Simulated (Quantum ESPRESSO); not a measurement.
# Wannier-interpolated electron–phonon scattering in Mo (Im-3m), part 3 of 5

How strongly do phonons scatter the electrons of Mo (Im-3m), and how dense must the meshes be?

Quantum ESPRESSO 7.5; DFT PBEsol, scalar-relativistic, plane waves, PseudoDojo 0.4.1 norm-conserving pseudopotentials.

So far. Step 3 (Ground state): The Fermi level lies at 21.58 eV and the pressure is -0.012 GPa. Step 4 (Phonons on the coarse mesh): The lowest mode off the zone centre lies at 117 cm⁻¹ and the highest of all solved modes at 278 cm⁻¹, so the solved wavevectors are stable. The acoustic modes at the centre lie within 9.1 cm⁻¹ of zero before the sum rule is imposed.

## Step 7: Wannier functions and couplings

Projections Mo s, p, d start 9 Wannier functions; states up to 2.5 eV over the Fermi level are frozen, and the projected functions are kept without the localisation step. Hamiltonian, force constants and couplings go to real space.

Input file epw1.in:

```
--
 &inputepw
    prefix='x',
    outdir='./tmp',
    dvscf_dir='./save',
    elph=.true.,
    etf_mem=1,
    nbndsub=9,
    bands_skipped='exclude_bands = 1-4',
    use_ws=.true.,
    vme='wannier',
    asr_typ='crystal',
    nk1=8,
    nk2=8,
    nk3=8,
    nq1=4,
    nq2=4,
    nq3=4,
    amass(1)=95.95,
    epwwrite=.true.,
    epwread=.false.,
    wannierize=.true.,
    num_iter=0,
    dis_win_max=61.58,
    dis_froz_max=24.078,
    proj(1)='Mo:s;p;d',
    wdata(1)='dis_num_iter = 600',
    wdata(2)='guiding_centres = .true.',
    wdata(3)='num_print_cycles = 50',
    wdata(4)='dis_mix_ratio = 0.7',
    band_plot=.true.,
    filkf='path.dat',
    filqf='path.dat',
    fsthick=100.0,
    efermi_read=.true.,
    fermi_energy=21.5776,
 /
```

On the command line:

```
> OMP_NUM_THREADS=1 mpirun -n 8 epw.x -nk 8 -in epw1.in > epw1.out
```

The program printed:

```text
[the first part of the log is left out]
     Number of WS vectors for phonons       89
     Number of WS vectors for electron-phonon       89
     Maximum number of cores for efficient parallelization       89
     Inside velocity step 1
     Velocity matrix elements calculated
     Writing Hamiltonian, Dynamical matrix and EP vertex in Wann rep to file
     ===================================================================
     Memory usage:  VmHWM =       275Mb
                   VmPeak =       744Mb
     ===================================================================
     Using q-mesh file: path.dat
     WARNING: q-point weigths do not add up to 1 [loadqmesh_serial]
     Size of q point mesh for interpolation:         73
     Using k-mesh file: path.dat
     WARNING: k-point weigths do not add up to 1 [loadkmesh_para]
     Size of k point mesh for interpolation:         73
     Fermi energy coarse grid =  21.600753 eV
     ===================================================================
     Fermi energy is read from the input file: Ef =  21.577600 eV
     ===================================================================
     Skipping    4 occupied bands:
     The Fermi level will be determined with   6.00000 electrons
              ibndmin =     1  ebndmin =    14.361 eV
              ibndmax =     9  ebndmax =    51.822 eV
     Number of ep-matrix elements per pool :         2430 ~=   18.98 Kb (@ 8 bytes/ DP)
     We only need to compute       73 q-points
     ===================================================================
     Memory usage:  VmHWM =       275Mb
                   VmPeak =       744Mb
     ===================================================================
```

Wall time 11 min (8 MPI ranks of Arm Neoverse N1, shared host).

Numbers from this step:

```yaml
r_m_s_error_of_the_interpolated_bands_from_2_ev_under_to_1_ev_over_the_fermi_level: 4.9 meV
largest_error_in_that_range: 18.5 meV
lowest_interpolated_frequency_on_the_path: 0 cm⁻¹
```

Electronic bands along the path, in eV, zero at the Fermi level; # counts the bands kept:

```
point     #1     #2     #3     #4    #5    #6     #7
    Γ  -7.22  -1.28  -1.28  -1.28  1.79  1.79  15.06
    H  -5.49  -5.49   4.23   4.23  4.23  9.32   9.32
    N  -5.34  -3.38   1.79   1.84  2.48  5.03  12.01
    Γ  -7.22  -1.28  -1.28  -1.28  1.79  1.79  15.06
    P  -2.56  -2.56  -2.56   2.61  2.61  9.86  11.88
    H  -5.49  -5.49   4.23   4.23  4.23  9.32   9.32
```

The same for Wannier interpolation:

```
point     #1     #2     #3     #4    #5     #6     #7
    Γ  -7.22  -1.28  -1.28  -1.28  1.79   1.79  30.24
    H  -5.49  -5.49   4.23   4.23  4.23  10.73  10.73
    N  -5.34  -3.38   1.79   1.84  2.48   5.03  12.22
    Γ  -7.22  -1.28  -1.28  -1.28  1.79   1.79  30.24
    P  -2.56  -2.56  -2.56   2.61  2.61   9.86  11.99
    H  -5.49  -5.49   4.23   4.23  4.23  10.73  10.73
```

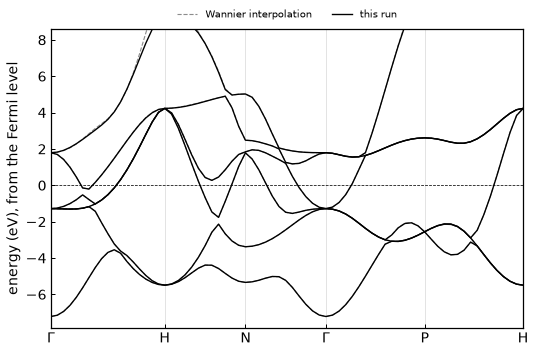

Electronic bands along the path; dashed: Wannier interpolation.

The phonon branches at the labelled points (cm⁻¹):

```
point  branch 1  branch 2  branch 3
    Γ         0         0         0
    H       200       200       200
    N       155       207       278
    Γ         0         0         0
    P       217       217       217
    H       200       200       200
```

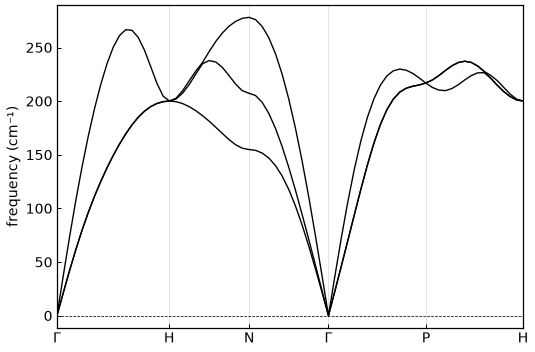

Phonon branches along the path.

Near the Fermi level the interpolated bands miss those of pw.x by 5 meV r.m.s. and 18 meV at most, each level matched to the nearest interpolated one; the r.m.s. value is under the 60 meV set for going on.

## Step 8: Coupling and Tc: fine k 20×20×20, q 10×10×10, width 0.15 eV, window 0.61 eV

The couplings are interpolated to a fine mesh near the Fermi level; their sum gives α²F and λ, and the linearised gap equation gives Tc.

Input file a2f-1.in:

```
--
 &inputepw
    prefix='x',
    outdir='./tmp',
    dvscf_dir='./save',
    elph=.true.,
    etf_mem=1,
    nbndsub=9,
    bands_skipped='exclude_bands = 1-4',
    use_ws=.true.,
    vme='wannier',
    asr_typ='crystal',
    nk1=8,
    nk2=8,
    nk3=8,
    nq1=4,
    nq2=4,
    nq3=4,
    amass(1)=95.95,
    epwwrite=.false.,
    epwread=.true.,
    wannierize=.false.,
    nkf1=20,
    nkf2=20,
    nkf3=20,
    nqf1=10,
    nqf2=10,
    nqf3=10,
    mp_mesh_k=.true.,
    ephwrite=.true.,
    eliashberg=.true.,
    liso=.true.,
    limag=.true.,
    tc_linear=.true.,
    tc_linear_solver='lapack',
    fsthick=0.61,
    degaussw=0.15,
    degaussq=0.5,
    nqstep=500,
    muc=0.13,
    wscut=0.3,
    nsiter=500,
    nstemp=7,
    temps=0.5 1.0 2.0 4.0 8.0 16.0 32.0,
 /
```

On the command line:

```
> OMP_NUM_THREADS=1 mpirun -n 8 epw.x -nk 8 -in a2f-1.in > a2f-1.out
```

The program printed:

```text
[the first part of the log is left out]
            Electron smearing (eV) =    0.150000000000000D+00
                 Fermi window (eV) =    0.610000000000000D+00
     Finish writing .ephmat files
     ===================================================================
     Memory usage:  VmHWM =        47Mb
                   VmPeak =       523Mb
     ===================================================================
     Finish writing dos file x.dos
     Finish writing phdos files x.phdos and x.phdos_proj
     ===================================================================
     Solve isotropic Eliashberg equations
     ===================================================================
     Finish reading freq file
                  Fermi level (eV) =     2.1718819900E+01
     DOS(states/spin/eV/Unit Cell) =     3.2386044851E-01
            Electron smearing (eV) =     1.5000000000E-01
                 Fermi window (eV) =     6.1000000000E-01
     Nr irreducible k-points within the Fermi shell =        98 out of       256
           2 bands within the Fermi window
     Finish reading egnv file
     Max nr of q-points =       438
     Finish reading ikmap files
     Start reading .ephmat files
     Finish reading .ephmat files
     a2f file is not found to estimate initial gap: calculating a2f files
     Finish reading a2f file
     Electron-phonon coupling strength =    0.4168398
     Estimated Tc using McMillan expression =   0.6757 K for muc =   0.1300
     Estimated Tc using Allen-Dynes modified McMillan expression =   0.6847 K
     Estimated Tc using SISSO machine learning model =   0.7441 K
     Estimated w_log =  23.5117 meV
     Estimated BCS superconducting gap using McMillan Tc =   0.1025 meV
     WARNING WARNING WARNING
     The code may crash since tempsmax =   32.000 K is larger than McMillan Tc =     0.676 K
     Start: Solving (isotropic) linearized Eliashberg equation with solver = lapack
     For the first Temp.    0.50  K
       Total number of frequency points nsiw(     1) =   1108
       Cutoff frequency wscut =     0.3001
     Superconducting transition temp. Tc is the one which has Max. eigenvalue close to 1
      -----------------------------------------------------------------
             Temp.       Max.         nsiw     wscut    Nr. of iters
             (K)       eigenvalue    (itemp)   (eV)      to Converge
      -----------------------------------------------------------------
             0.50      1.2943834     1108      0.3001        1
             1.00      1.0997663      554      0.3002        1
             2.00      0.9065313      277      0.3005        1
             4.00      0.7155536      139      0.3021        1
             8.00      0.5271291       69      0.3010        1
            16.00      0.3448998       35      0.3075        1
            32.00      0.1728384       17      0.3032        1
      -----------------------------------------------------------------
     Finish: Solving (isotropic) linearized Eliashberg equation
```

The job ended after 3.9 min (8 MPI ranks).

This step gave:

| Property | Result |
| --- | --- |
| coupling constant λ | 0.4168 |
| log mean phonon energy ħω_log | 23.51 meV |
| density of states at the Fermi level | 0.3239 states/eV a spin and cell |
| Fermi level on the fine mesh | 21.72 eV |

The a2F has structure finer than the step of the table below, so its rows give means over 2 meV, whole bins alone (the curve runs from 0.076 to 37.7 meV). Peaks (meV: height): 20.4: 0.474, 22.5: 0.447, 24.0: 0.419, 25.6: 0.473, 27.7: 0.331, 31.0: 0.439, 32.5: 0.374.

The a2F by phonon energy; means over each step:

```
phonon energy (meV)      a2F
                  4        0
                  6  0.00374
                  8  0.00367
                 10  0.00232
                 12   0.0169
                 14   0.0181
                 16   0.0693
                 18    0.154
                 20    0.300
                 22    0.307
                 24    0.350
                 26    0.328
                 28    0.287
                 30    0.297
                 32    0.324
                 34   0.0571
                 36   4.9e-4
```

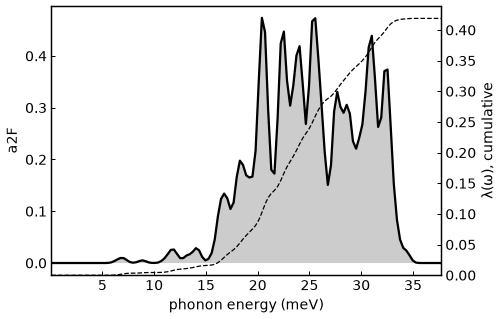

A2F against phonon energy. The dashed line is the running λ.

λ = 0.417 and ħω_log = 23.5 meV. The eigenvalue passes 1 near 1.4 K.

## Step 9: Resistivity: fine k 24×24×24, q 12×12×12, adaptive width, window 0.32 eV

The Boltzmann equation is solved by iteration on a fine mesh; only states within the window around the Fermi level enter.

Input file bte-1.in:

```
--
 &inputepw
    prefix='x',
    outdir='./tmp',
    dvscf_dir='./save',
    elph=.true.,
    etf_mem=1,
    nbndsub=9,
    bands_skipped='exclude_bands = 1-4',
    use_ws=.true.,
    vme='wannier',
    asr_typ='crystal',
    nk1=8,
    nk2=8,
    nk3=8,
    nq1=4,
    nq2=4,
    nq3=4,
    amass(1)=95.95,
    epwwrite=.false.,
    epwread=.true.,
    wannierize=.false.,
    nkf1=24,
    nkf2=24,
    nkf3=24,
    nqf1=12,
    nqf2=12,
    nqf3=12,
    mp_mesh_k=.true.,
    scattering=.true.,
    iterative_bte=.true.,
    epmatkqread=.false.,
    assume_metal=.true.,
    int_mob=.false.,
    carrier=.false.,
    ngaussw=-99,
    mob_maxiter=200,
    broyden_beta=0.7,
    fsthick=0.32,
    degaussw=0.0,
    nstemp=6,
    temps=150 200 273 300 400 500,
    restart=.false.,
    selecqread=.false.,
 /
```

On the command line:

```
> OMP_NUM_THREADS=1 mpirun -n 8 epw.x -nk 8 -in bte-1.in > bte-1.out
```

The program printed:

```text
[the first part of the log is left out]
     =============================================================================================
     Start solving iterative Boltzmann Transport Equation
     =============================================================================================
     Iteration number:         1
     =============================================================================================
       Temp     Fermi        DOS        Population SR                 Conductivity
        [K]      [eV]    [states/Ry] [carriers per cell]               [Ohm.cm]^-1
     =============================================================================================
      150.000  21.7532   0.67550E+00  -0.14114E-13    0.400632E+06    0.295874E-12   -0.675583E-11
                                      -0.63144E-14   -0.128212E-11    0.400632E+06    0.187387E-11
                                       0.12462E-13   -0.138075E-11    0.788998E-12    0.400632E+06
      200.000  21.7522   0.25121E+00   0.74383E-14    0.310457E+06   -0.175059E-11   -0.293414E-11
                                      -0.92149E-14   -0.567092E-12    0.310457E+06   -0.113418E-11
                                       0.13656E-13    0.739430E-13    0.197249E-12    0.310457E+06
      273.000  21.7510   0.79217E-01  -0.48295E-14    0.217122E+06   -0.212053E-11   -0.542532E-12
                                       0.12157E-13   -0.148033E-12    0.217122E+06   -0.123271E-11
                                      -0.41087E-14    0.133134E-11    0.345283E-12    0.217122E+06
      300.000  21.7505   0.53135E-01  -0.53295E-14    0.192894E+06   -0.912279E-12    0.369650E-12
                                       0.57736E-14    0.567092E-12    0.192894E+06    0.135609E-11
                                       0.25526E-14    0.616404E-12    0.369843E-12    0.192894E+06
      400.000  21.7484   0.55308E-01  -0.23315E-14    0.133558E+06   -0.295778E-12   -0.591845E-12
                                       0.32196E-14    0.197346E-12    0.133558E+06    0.985284E-13
                                       0.36637E-14   -0.986152E-12    0.394403E-12    0.133558E+06
      500.000  21.7455   0.74412E+00   0.10534E-14    0.101386E+06    0.628733E-12    0.949263E-12
                                       0.31646E-14   -0.505452E-12    0.101386E+06   -0.104789E-11
                                       0.26654E-14    0.382171E-12   -0.406827E-12    0.101386E+06
                                                      0.400632E+06    Max error
     [...]
     Iteration number:        25
     =============================================================================================
       Temp     Fermi        DOS        Population SR                 Conductivity
        [K]      [eV]    [states/Ry] [carriers per cell]               [Ohm.cm]^-1
     =============================================================================================
      150.000  21.7532   0.67550E+00  -0.18249E-13    0.407485E+06    0.167046E-11   -0.104176E-11
                                       0.66197E-14   -0.166737E-11    0.407485E+06    0.197866E-11
                                      -0.18707E-13   -0.344263E-11    0.383712E-11    0.407485E+06
      200.000  21.7522   0.25121E+00   0.11101E-14    0.316162E+06   -0.179990E-11    0.813604E-12
                                       0.73275E-14    0.184921E-11    0.316162E+06    0.276149E-11
                                       0.94369E-15    0.115881E-11   -0.256424E-11    0.316162E+06
      273.000  21.7510   0.79217E-01  -0.60503E-14    0.221485E+06   -0.838214E-12   -0.187397E-11
                                      -0.37197E-14    0.443908E-12    0.221485E+06    0.133134E-11
                                       0.89928E-14   -0.167652E-11    0.295778E-12    0.221485E+06
      300.000  21.7505   0.53135E-01   0.23315E-14    0.196865E+06   -0.101081E-11    0.517683E-12
                                       0.75495E-14    0.665813E-12    0.196865E+06   -0.135619E-11
                                      -0.11094E-14    0.172689E-12   -0.172690E-12    0.196865E+06
      400.000  21.7484   0.55308E-01   0.31088E-14    0.136445E+06   -0.986247E-13    0.985284E-13
                                       0.11100E-14    0.345187E-12    0.136445E+06   -0.197249E-12
                                       0.39964E-14   -0.591749E-12   -0.986247E-13    0.136445E+06
      500.000  21.7455   0.74412E+00  -0.17208E-14    0.103589E+06   -0.271170E-12    0.246081E-13
                                       0.18319E-14    0.172641E-12    0.103589E+06    0.468419E-12
                                       0.18874E-14   -0.320579E-12    0.246514E-12    0.103589E+06
                                                      0.475906E-06    Max error
```

The job ended after 5.2 min (8 MPI ranks).

Numbers from this step:

```
iterations           : 25
resistivity at 300 K : 5.080 μΩ cm
```

Resistivity, by row:

```
T (K)  rho_xx (μΩ cm)  rho_yy  rho_zz  relaxation-time approximation, mean of the axes (μΩ cm)
  150           2.454   2.454   2.454                                                    2.553
  200           3.163   3.163   3.163                                                     3.29
  273           4.515   4.515   4.515                                                    4.688
  300            5.08    5.08    5.08                                                    5.271
  400           7.329   7.329   7.329                                                    7.589
  500           9.653   9.653   9.653                                                    9.989
```

ρ(300 K) = 5.08 μΩ cm; the relaxation-time start gave 5.27. One mesh does not show convergence. The largest adaptive width printed is 0.70 eV, against a window of 0.32 eV outside which no state is counted.

[end of part 3 of 5]

[The logs of pw.x and epw.x are selected lines.]

[Logs are printed without paths, hosts, clocks, repeated set-up lines and the standing remarks that a program may print on its own settings, such as how far it seeks lower states.]

[Hosts, paths, dates, database ids (printed as entryN), source tags and the programs' standing remarks are cut or masked in the printed files.]
